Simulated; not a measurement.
# From PBEsol to G0W0: MgI2 (1T monolayer)

Aim: the quasiparticle gap of MgI2 (1T monolayer), starting from PBEsol.

Program: an electronic-structure code. Level of theory: PBEsol, then G0W0 on it, plane waves, PAW. Results are calculated unless marked as measured.

**1. The structure**

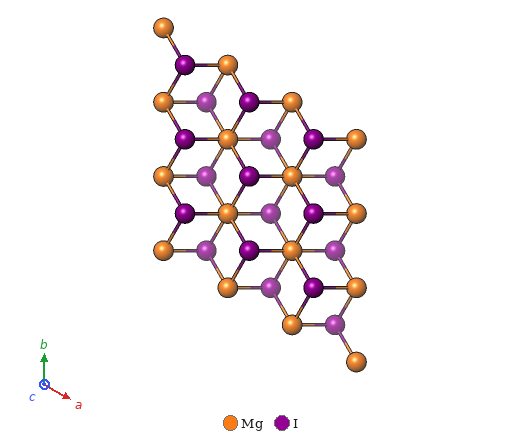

The cell as given, from above (magnesium orange, iodine purple). 3×3×1 cells are drawn. Some periodic images of atoms are drawn too.

The cell holds 3 atoms: 1 Mg and 2 I. Its edges and angles: a = 4.210 Å, b = 4.210 Å, c = 33.900 Å, α = 90.0°, β = 90.0°, γ = 120.0°. It derives from I2Mg1. Vacuum lies along c.

The start is a generated structure, not a measured one. Spin-orbit coupling is left out unless a step names it. The default PAW set here is soft_2. Its files were made with PBE. The Coulomb interaction is cut off across the vacuum.

**2. Relaxing the structure**

Gaps follow bond lengths, so the structure is brought to rest first.

This step: DFT, PBEsol-D3(BJ), plane waves, PAW.

File input.yaml:

```yaml
crystal:
  lattice:
    - [4.21, 0.0, 0.0]
    - [-2.105, 3.6459669499, 0.0]
    - [0.0, 0.0, 33.9]
  atoms:
    - { symbol: Mg, position: [0.0, 0.0, 0.5] }
    - { symbol: I, position: [0.3333333333, 0.6666666667, 0.5492625369] }
    - { symbol: I, position: [0.6666666667, 0.3333333333, 0.4507374631] }
  periodic: [true, true, false]
kpoints:
  mp_grid: { grid: [6, 6, 1] }
hamiltonian:
  xc: pbesol
  dispersion: d3bj
scf:
  occupations: { method: fermi_dirac, width: 0.02 }
relax:
  f_tol: 0.01
  max_steps: 100
  cell: {}
```

On the command line:

```sh
$ dft run input.yaml --threads 8 --pin off --max-ram 17510MiB --backend cpu --events-out ev --progress --plain --runs-dir out
```

Numbers of over 12 decimals in the logs are rounded to 6 here.

Log:

```text
Engine: dft, aarch64-unknown-linux-gnu
Pseudopotentials: kind: paw
Pseudopotential: Mg, paw, valence charge 10, recommended cutoff 420 eV (normal), Mg.paw
Pseudopotential: I, paw, valence charge 17, recommended cutoff 420 eV (normal), I.paw
Functional definition: PBEsol
  exchange = pbesol_x
  correlation = pbesol_c
Crystal: 3 atoms, lattice volume = 520.349 Å³
Basis set: ecut = 420 eV, 10079 PW (Γ), exchange–correlation on 60×60×480 points (8 copies of the dense FFT grid, shifted against one another)
Bands: 27, of which v1, the nominal top of the filled ones, is band 22 counted from 1 (21 counted from 0)
Symmetry: 12 space group operations
Space group: P-3m1 (ITA 164), of the structure as read, at distance tolerance 8.0e-5 Å
k-points: 7 of 36
Non-local potential: Mg, projectors of the file, l = 0: 3, l = 1: 2, l = 2: 1
Non-local potential: I, projectors of the file, l = 0: 2, l = 1: 2, l = 2: 2, l = 3: 2
PAW form: soft (Blöchl's): semilocal exchange-correlation on the pseudo side does not see the compensation charge
PAW frozen core: Mg, regenerated for the run's functional, and the local potential with it (the file was generated under x = pbe(κ = 0.804, μ = 0.219515), c = pbe(β = 0.066725))
PAW frozen core: I, regenerated for the run's functional, and the local potential with it (the file was generated under x = pbe(κ = 0.804, μ = 0.219515), c = pbe(β = 0.066725))
PAW one-centre angular grid: Mg, 110 points (default); XC on 64 Gauss nodes
PAW one-centre angular grid: I, 590 points (default); XC on 64 Gauss nodes
Initial density: superposition of atomic densities (neutral atoms: chi_scale 0, normalization atom), corrected by the library's trained network
Initial wavefunctions: pseudopotential atomic-orbital guess
Functional: x = pbesol(κ = 0.804, μ = 0.123457), c = pbesol(β = 0.046)
SCF iter   1: F=—  HF=-16780.349120 eV  |F-HF|=—  |Δ(HF+E_count)|=         —  Δρ=1.03e-3  dr2=8.36e-3  ethr=1.77e-3  ⟨swp⟩=22.6  Hψ=1687  notcnv=0
preconditioner: auto → Resta (q_TF=auto, 1.808 Å⁻¹)  ε∞=1.4  [insulator: Δε(μ)=3.603 eV  Ē_g=9.920 eV  σ=0.020 eV  W_gap=1.00  n_scr=48 (ndim 8)  ℏωp=6.5 eV  f_vac=0.783  D(μ)=0.00/eV (n_scr^D=0)  ε∞_Penn≈1.4  vacuum switching on, ρ_ref=7.1e-3 e/Å³]
SCF iter   2: F=—  HF=-16780.345990 eV  |F-HF|=—  |Δ(HF+E_count)|=   3.13e-3  Δρ=4.70e-4  dr2=1.11e-3  ethr=1.90e-5  ⟨swp⟩=5.3  Hψ=574  notcnv=0  defer=7
SCF iter   3: F=—  HF=-16780.346136 eV  |F-HF|=—  |Δ(HF+E_count)|=   1.46e-4  Δρ=2.18e-4  dr2=2.62e-4  ethr=2.51e-6  ⟨swp⟩=3.4  Hψ=403  notcnv=0  defer=7
SCF iter   4: F=—  HF=-16780.346261 eV  |F-HF|=—  |Δ(HF+E_count)|=   1.25e-4  Δρ=5.52e-5  dr2=1.57e-5  ethr=5.96e-7  ⟨swp⟩=3.7  Hψ=298  notcnv=0  defer=7
SCF iter   5: F=—  HF=-16780.346174 eV  |F-HF|=—  |Δ(HF+E_count)|=   8.64e-5  Δρ=6.88e-6  dr2=2.75e-7  ethr=3.58e-8  ⟨swp⟩=2.9  Hψ=291  notcnv=0  defer=7
SCF iter   6: F=-16780.346176 eV  HF=-16780.346175 eV  |F-HF|=2.56e-7  |Δ(HF+E_count)|=   9.75e-7  Δρ=1.87e-6  dr2=1.47e-8  ethr=2.27e-10  ⟨swp⟩=7.3  Hψ=828  notcnv=0
SCF 1 converged in 6 iterations: F = -16780.346176 eV  dr2 = 1.47e-8
  greatest PAW one-centre occupation: 1.000 electrons in one spin orbital (limit 2), on the Mg atom at site 0 (counted from 0), in its partial waves of l = 0
relax step   1: F+E_penalty+E_count = -16780.34617562 eV  Δ(F+E_penalty+E_count) = +0.000e0 eV  max|allowed force component| = 1.891e-1 eV/Å  Δτ_max = 0.0000 Å  P = -1.491 N/m  Ω = 520.349 Å³  fix = [c, alpha, beta]  reactions: c -0.000 N/m  (6 SCF iters, dr2 threshold 1.00e-7 eV, accepted)
[...]
relax step   2: F+E_penalty+E_count = -16780.37711126 eV  Δ(F+E_penalty+E_count) = -3.094e-2 eV  max|allowed force component| = 5.980e-2 eV/Å  Δτ_max = 0.0333 Å  P = -0.698 N/m  Ω = 507.521 Å³  energy of the carried Pulay correction = +2.833e-4 eV  fix = [c, alpha, beta]  reactions: c -0.000 N/m  (5 SCF iters, dr2 threshold 3.00e-7 eV, accepted)
[...]
relax step   3: F+E_penalty+E_count = -16780.39375092 eV  Δ(F+E_penalty+E_count) = -1.664e-2 eV  max|allowed force component| = 2.993e-2 eV/Å  Δτ_max = 0.0355 Å  P = +0.020 N/m  Ω = 487.586 Å³  energy of the carried Pulay correction = +7.378e-4 eV  fix = [c, alpha, beta]  reactions: c +0.000 N/m  (5 SCF iters, dr2 threshold 3.00e-7 eV, accepted)
[...]
relax step   4: F+E_penalty+E_count = -16780.39395603 eV  Δ(F+E_penalty+E_count) = -2.051e-4 eV  max|allowed force component| = 1.589e-3 eV/Å  Δτ_max = 0.0071 Å  P = +0.001 N/m  Ω = 486.852 Å³  energy of the carried Pulay correction = +7.549e-4 eV  fix = [c, alpha, beta]  reactions: c +0.000 N/m  (5 SCF iters, dr2 threshold 5.60e-8 eV, accepted)
[...]
relax step   5: F+E_penalty+E_count = -16780.39315088 eV  Δ(F+E_penalty+E_count) = +8.052e-4 eV  max|allowed force component| = 1.573e-3 eV/Å  Δτ_max = 0.0000 Å  P = +0.001 N/m  Ω = 486.852 Å³  fix = [c, alpha, beta]  reactions: c +0.000 N/m  stress off target by 7.55e-4 N/m on what of the cell is left free  SCF on the basis re-selected at this cell (its energy is not comparable with the rows above)  (5 SCF iters)
basis re-selected at this cell: Δ(F+E_penalty+E_count) = +8.052e-4 eV, ΔP = +0.000 N/m vs the last step (what re-selecting the basis moved, of the pressure what is left beyond the Pulay correction that the steps carried, after the strain that the cell walked since its last selection, with what the two solves' SCF thresholds leave and, on support functions, any second-order correction that the steps lacked; it is no m [...]
SCF converged after 5 iterations
Free energy (F): -16780.393151 eV
Harris-Foulkes:  -16780.393151 eV  (|F-HF|=1.38e-10)
Internal energy: -16780.393151 eV  (E = F + TS)
E sigma→0 (E₀):  -16780.393151 eV
Fermi energy:    -4.483926 eV
--- Per-component energies (eV) ---
  E_band       = -1613.770902
  E_kinetic    = 455.321701
  E_local      = -86901.410748  (includes V_loc(G=0)·N_el)
  E_nonlocal   = -80.942665
  E_hartree    = 43035.388914
  E_xc         = -283.207060
  E_vxc        = -294.306596  (∫ρ·V_xc dr)
  E_paw        = -9755.662758  (= ΣΔE_a)
  E_vpaw       = -863.210369  (= ΣTr[D̂ρ^β])
  E_aug_tail   = 0.000012  (compensation charges beyond the density's cutoff)
  E_ewald      = 36749.834516
  E_disp       = -0.598210  (pairwise vdW)
  E_core_change = 0.883146  (= ΣΔE_core)
  E_smearing   = -0.000000  (= −TS)
  E_closure    = 0.000000  (closes the sum)
  Σ components = -16780.393151   (vs F -16780.393151, Δ=0.00e0)
--- Forces (eV/Å), atoms counted from 1 ---
  atom   1  Mg    -0.00000000     0.00000000     0.00000000
  atom   2  I      0.00000000     0.00000000    -0.00157265
  atom   3  I      0.00000000    -0.00000000     0.00157265
  max |Σ_I F_I| component: 3.47e-18 eV/Å
--- 2D stress c σ (N/m, compression-positive) ---
        0.000755       0.000000       0.000000
        0.000000       0.000755      -0.000000
        0.000000      -0.000000       0.000000
  P = ½ c Tr σ = 0.0008 N/m
--- Relaxed structure (4 steps of the walk, 4 accepted, 1 SCFs on fresh bases) ---
  F+E_penalty+E_count = -16780.39315088 eV   max|allowed force component| = 1.573e-3 eV/Å   (the final SCF, on the basis selected at the relaxed cell)
  cell:  # Å, volume = 486.8518 Å³
    - [4.072239, 0, 0]
    - [-2.036119, 3.526662, 0]
    - [0, 0, 33.9]
  atoms:
    - { symbol: Mg, position: [0, 0, 0.5] }
    - { symbol: I, position: [0.333333, 0.666667, 0.549538] }
    - { symbol: I, position: [0.666667, 0.333333, 0.450462] }
```

Wall time 4.5 s (8 threads of Arm Neoverse V1, shared host); peak memory 0.87 GiB; 30 s of CPU time.

The steps of the relaxation:

```
step  energy less that of the first step (eV)  largest force component (eV/Å)  volume (Å³)
   1                                   0.0000                          0.1891       520.35
   2                                  -0.0309                          0.0598       507.52
   3                                  -0.0476                          0.0299       487.59
   4                                  -0.0478                          0.0016       486.85
  5*                                  -0.0470                          0.0016       486.85
```

Relaxation steps marked * repeat the geometry before them on a plane-wave basis chosen anew for their cell, so energy and pressure can jump there.

Forces are held to the 12 operations that the run works with; a distortion that breaks them can't arise in this run.

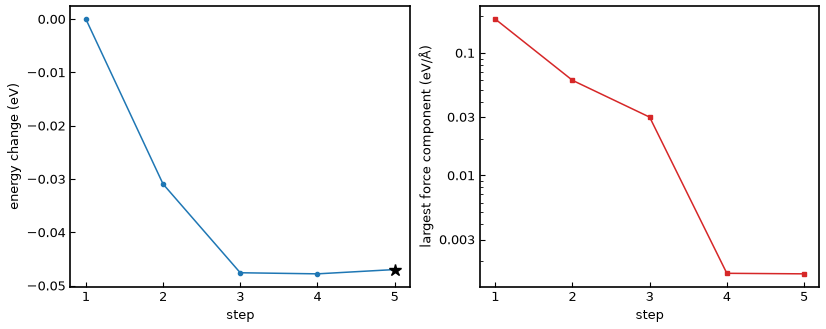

Energy and largest force along the relaxation. Stars mark steps on a basis chosen anew.

```
cell as run  before  after  change
      a (Å)   4.210  4.072  -3.3 %
      b (Å)   4.210  4.072  -3.3 %
```

The relaxed structure:

```xyz
3
Lattice="4.0722 0.0000 0.0000 -2.0361 3.5267 0.0000 0.0000 0.0000 33.9000" Properties=species:S:1:pos:R:3
Mg    0.0000    0.0000   16.9500
I     0.0000    2.3511   18.6293
I     2.0361    1.1756   15.2707
```

**3. Bands along the symmetry lines**

The cheap functional maps the bands first; the places of the edges decide which points the dearer methods must see.

This step: DFT, PBEsol, plane waves, PAW.

The cell differs from the one that the last finished run ended in (c 33.900 → 29.900 Å).

File input.yaml:

```yaml
crystal:
  lattice:
    - [4.0722385127, 0.0, 0.0]
    - [-2.0361192563, 3.5266620022, 0.0]
    - [0.0, 0.0, 29.9]
  atoms:
    - { symbol: Mg, position: [0.0, 0.0, 0.5] }
    - { symbol: I, position: [0.3333333333, 0.6666666667, 0.5561655048] }
    - { symbol: I, position: [0.6666666667, 0.3333333333, 0.4438344952] }
  periodic: [true, true, false]
kpoints:
  mp_grid: { grid: [6, 6, 1] }
  band_path:
    path:
      - [0, 0, 0]
      - [0.5, 0, 0]
      - [0.3333333333333, 0.3333333333333, 0]
      - [0, 0, 0]
    npoints: 10
hamiltonian:
  xc: pbesol
scf:
  occupations: { method: fermi_dirac, width: 0.02 }
  n_extra_bands: 5
output:
  eigenvalues: true
  forces: true
  stress: true
  write_density: true
  write_potential: true
  elf: true
  volumetric_format: npy
```

Log:

```text
[...]
Crystal: 3 atoms, lattice volume = 429.406 Å³
Basis set: ecut = 420 eV, 8355 PW (Γ), exchange–correlation on 60×60×400 points (8 copies of the dense FFT grid, shifted against one another)
Bands: 27, of which v1, the nominal top of the filled ones, is band 22 counted from 1 (21 counted from 0)
Symmetry: 12 space group operations
[...]
k-points: 7 of 36
[...]
SCF iter   1: F=—  HF=-16779.797990 eV  |F-HF|=—  |Δ(HF+E_count)|=         —  Δρ=1.15e-3  dr2=8.35e-3  ethr=1.77e-3  ⟨swp⟩=20.9  Hψ=1611  notcnv=0
[...]
SCF iter   7: F=-16779.794939 eV  HF=-16779.794939 eV  |F-HF|=4.77e-9  |Δ(HF+E_count)|=   3.07e-7  Δρ=2.78e-7  dr2=3.17e-10  ethr=3.64e-11  ⟨swp⟩=13.1  Hψ=1311  notcnv=0
SCF 1 converged in 7 iterations: F = -16779.794939 eV  dr2 = 3.17e-10
[...]
NSCF: frozen V_eff on 31 k-points
SCF converged after 7 iterations
an eigenvalue changed by more than its tolerance at an iteration that met the thresholds in force, so the SCF went on 1 time: the last check found none over its tolerance
Free energy (F): -16779.794939 eV
[...]
Internal energy: -16779.794939 eV  (E = F + TS)
E sigma→0 (E₀):  -16779.794939 eV
Fermi energy:    -4.483907 eV
[...]
--- Forces (eV/Å), atoms counted from 1 ---
  atom   1  Mg     0.00000000     0.00000000     0.00000000
  atom   2  I      0.00000000    -0.00000000     0.04694466
  atom   3  I      0.00000000     0.00000000    -0.04694466
  max |Σ_I F_I| component: 6.94e-18 eV/Å
--- 2D stress c σ (N/m, compression-positive) ---
        0.664443      -0.000000       0.000000
       -0.000000       0.664443       0.000000
        0.000000       0.000000       0.000000
  P = ½ c Tr σ = 0.6644 N/m
--- Band table (eV; the first three rows and the last of 7) ---
  k-point 0: bands = [... 18 lower, -6.5577, -6.5577, -6.2730, -6.2730, -2.1477, -1.4110 (-1.4110°), -0.3223 (-0.3314°), -0.2633, ... 1 higher]
  k-point 1: bands = [... 18 lower, -7.1697, -6.9865, -6.8731, -6.3835, -1.4629 (-1.4629°), -0.8410 (-0.8410°), -0.2232 (-0.2253°), -0.0792, ... 1 higher]
  k-point 2: bands = [... 18 lower, -8.0089, -7.3311, -7.0172, -6.6688, -2.2110, -0.9245, -0.4360 (-0.4360°), 0.5134, ... 1 higher]
  k-point 6: bands = [... 18 lower, -8.9477, -8.4506, -7.2155, -7.2155, -1.8819, 0.0021, 0.0021, 1.7319, ... 1 higher]
  ° read free of the cell's end (the report's vacuum.weakly_bound_levels)
```

Elapsed: 2.6 s, on 8 threads; peak memory 0.83 GiB.

Numbers from this step:

```
filled bands                    : 22
gap                             : 3.586 eV
valence top at                  : Γ
conduction bottom at            : M
least direct gap                : 4.123 eV
cell height                     : 29.9 Å
thickness between outer atoms   : 3.359 Å
ionisation potential (top face) : 6.273 eV
electron affinity (top face)    : 2.687 eV
```

The gap is indirect, with the least direct gap 0.54 eV higher.

The electronic bands at the labelled points (eV, zero at the top of the highest nominally filled band):

```
point  band 19  band 20  band 21  band 22  band 23  band 24  band 25  band 26
    Γ    -0.28    -0.28     0.00     0.00     4.13     4.86     5.95     6.01
    M    -1.58    -1.25    -0.88    -0.54     3.59     5.33     5.40     6.41
    K    -2.67    -2.18    -0.94    -0.94     4.39     6.28     6.28     8.00
    Γ    -0.28    -0.28     0.00     0.00     4.13     4.86     5.95     6.01
```

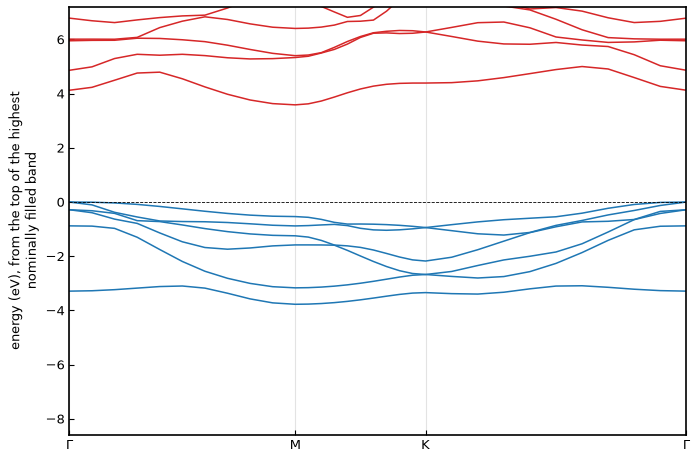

Electronic bands along the path; lines of filled and empty bands in two colours.

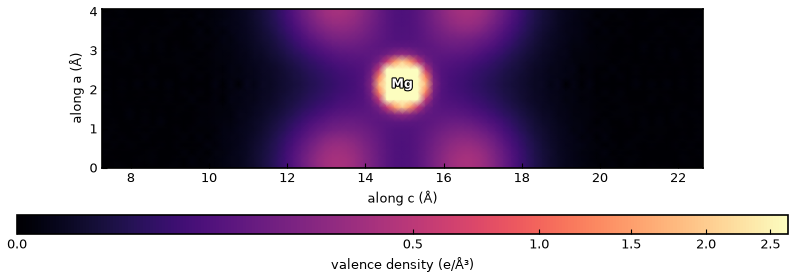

Valence density in the ca plane at fractional y = 0.000, with atoms of Mg within 0.2 Å of it. It is the smooth field of the valence electrons, not physical close to the nuclei. The map starts off the cell's origin, so that atoms lie inside it. The colour scale is stretched toward low values. The far vacuum is left out of the map.

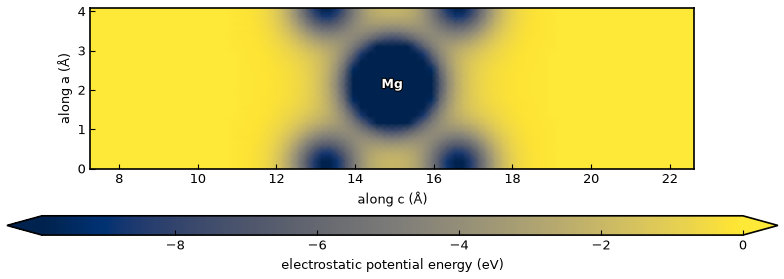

Electrostatic potential energy in the ca plane at fractional y = 0.000, with atoms of Mg within 0.2 Å of it. With pseudopotentials it is smooth inside the atoms' cores, unlike the true potential. The map starts off the cell's origin, so that atoms lie inside it. The far vacuum is left out of the map.

**4. One-shot GW**

G0W0 replaces the xc potential by the self-energy, built once from these orbitals. Only a window of levels is corrected, while the sums run over the empty bands that the input names.

This step: G0W0 on PBEsol, plane waves, PAW.

input.yaml, the sections that differ from step 3:

```yaml
kpoints:
  mp_grid: { grid: [3, 3, 1] }
scf:
  occupations: { method: fixed }
  convergence: { dr2_threshold: 1.0e-10 }
gw:
  n_empty_bands: 510
  ecut_chi: 65.0
  qp_bands: [v2, c2]
  qp_kpoints: band_edges
  screening: { model: contour_deformation }
# crystal, hamiltonian: as in step 3
# output: removed
```

Log:

```text
[...]
Crystal: 3 atoms, lattice volume = 429.406 Å³
Basis set: ecut = 420 eV, 8355 PW (Γ)
Bands: 27, of which v1, the nominal top of the filled ones, is band 22 counted from 1 (21 counted from 0)
Symmetry: 12 space group operations
[...]
k-points: 3 of 9
[...]
SCF iter   1: F=—  HF=-16779.628336 eV  |F-HF|=—  |Δ(HF+E_count)|=         —  Δρ=9.72e-4  dr2=3.99e-3  ethr=1.77e-3  ⟨swp⟩=9.0  Hψ=407  notcnv=0  defer=8
[...]
SCF iter   8: F=-16779.624926 eV  HF=-16779.624926 eV  |F-HF|=3.64e-11  |Δ(HF+E_count)|=   5.49e-9  Δρ=7.32e-8  dr2=2.75e-11  ethr=1.00e-12  ⟨swp⟩=27.7  Hψ=662  notcnv=0
SCF 1 converged in 8 iterations: F = -16779.624926 eV  dr2 = 2.75e-11
[...]
G₀W₀ screening: q 1/3
[... further progress lines ...]
[...]
SCF converged after 8 iterations
Free energy (F): -16779.624926 eV
[...]
Internal energy: -16779.624926 eV  (E = F + TS)
E sigma→0 (E₀):  -16779.624926 eV
Fermi energy:    -6.235290 eV
[...]
--- Band table (eV) ---
  k-point 0: bands = [... 18 lower, -6.5207, -6.5207, -6.2353, -6.2353, -2.1272, -1.3892 (-1.3892°), -0.3195 (-0.3295°), -0.2601, ... 1 higher]
  k-point 1: bands = [... 18 lower, -7.9763, -7.2980, -6.9814, -6.6318, -2.1970, -0.9062, -0.4174 (-0.4174°), 0.5296, ... 1 higher]
  k-point 2: bands = [... 18 lower, -8.9179, -8.4206, -7.1797, -7.1797, -1.8677, 0.0205, 0.0205, 1.7434, ... 1 higher]
  ° read free of the cell's end (the report's vacuum.weakly_bound_levels)
--- G₀W₀: contour deformation, 6 samples at zero and on the imaginary axis and 1 off it, 9 q-points, 510 empty bands' worth ---
  eigenvalues of the whole cell's RPA ε∞ on this k-mesh (on a slab, of 1 + 4πα/V) = 1.1663, 2.0388, 2.0388; static W/v taken at q = 0 is 0.622618
  gw.qp_kpoints: band_edges: 3 of 3 stored k-points solved, in 1 pass; an edge of the gap read off the rows below is read off those points alone
    ik  band        ε_KS         Σx   Σc(E_QP)       V_xc       Z   E_QP_lin       E_QP  E_QP is
     0    21     -6.2353   -18.0252     1.7359   -15.2353  0.7883    -7.3075    -7.2893  root
     0    22     -6.2353   -18.0252     1.7359   -15.2353  0.7883    -7.3075    -7.2893  root
     0    23     -2.1272    -6.3047    -3.2064   -10.4371  0.8225    -1.1889    -1.2012  root
     0    24     -1.3892    -5.5693    -3.5755   -10.1038  0.8097    -0.4160    -0.4303  root
     1    21     -6.9814   -17.0418     1.7692   -14.1633  0.7865    -8.1122    -8.0907  root
     1    22     -6.6318   -17.6428     1.7906   -14.7689  0.7856    -7.7352    -7.7150  root
     1    23     -2.1970    -6.3033    -3.4060   -10.6495  0.8068    -1.2437    -1.2568  root
     1    24     -0.9062    -4.5333    -3.2148    -8.5398  0.8204    -0.1052    -0.1144  root
     2    21     -7.1797   -16.9920     1.8246   -14.0392  0.7836    -8.3307    -8.3078  root
     2    22     -7.1797   -16.9920     1.8246   -14.0392  0.7836    -8.3307    -8.3078  root
     2    23     -1.8677    -6.8115    -3.3093   -11.0666  0.8064    -0.9085    -0.9218  root
     2    24      0.0205    -5.3658    -3.3166    -9.5617  0.8118     0.9124     0.8998  root
```

It took 31 s on 8 threads; peak memory 2.7 GiB.

This step gave:

```yaml
bands_summed: 532
plane_waves_in_the_screening_matrix: 525
q_points_in_the_mesh: 9
g0w0_gap_on_the_mesh: 6.033 eV
k_of_the_valence_top: 0, 0, 0
k_of_the_conduction_bottom: 0, 0.3333, 0
starting_gap_on_the_mesh: 4.038 eV
z_at_the_valence_top: 0.7883
z_at_the_conduction_bottom: 0.8068
least_direct_g0w0_gap_on_the_computed_points: 6.088 eV
```

The gap on the mesh goes from 4.04 eV to 6.03 eV, a correction of +1.99 eV. Between the two edge states, bare exchange in place of the xc potential would open the gap by 7.14 eV, and correlation takes back 5.14 eV. The start differs from the 3.59 eV found before because this mesh misses an edge.

(Continued in part 2 of 2.)

[Paths, hosts, dates, memory and timing lines, banners, echoed tables and standing remarks are left out of the program output.]

[Logs are printed without paths, hosts, clocks, repeated set-up lines and the standing remarks that a program may print on its own settings, such as how far it seeks lower states.]

[Runs of the session that timed out or met a known fault of the program may be left out.]

[Cells called generated may have been cut or substituted from an entry of the Crystallography Open Database or the Materials Project.]

[Hosts, paths, dates, database ids (printed as entryN), source tags and the programs' standing remarks are cut or masked in the printed files.]
